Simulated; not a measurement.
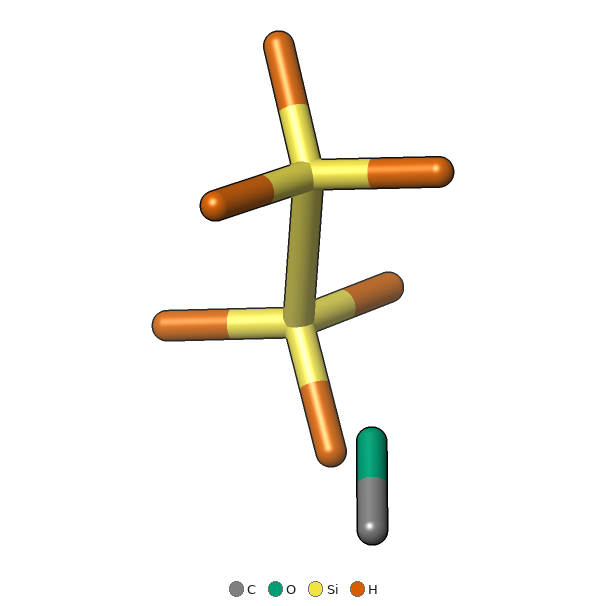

Computed geometry: PBE-D4/def2-SVP optimisation. No frequency run is at hand to confirm it as a minimum. Method: RKS PBE-D4/def2-SVP.

Give the dipole moment at this level.

0.12 D.

Give the dispersion correction at this level.

−16.7 kJ/mol.

Run time: the run behind this (10 atoms in its input) needed 18 s of wall time on 4 threads of Arm Neoverse V2. The host was shared, and the program was a development build.
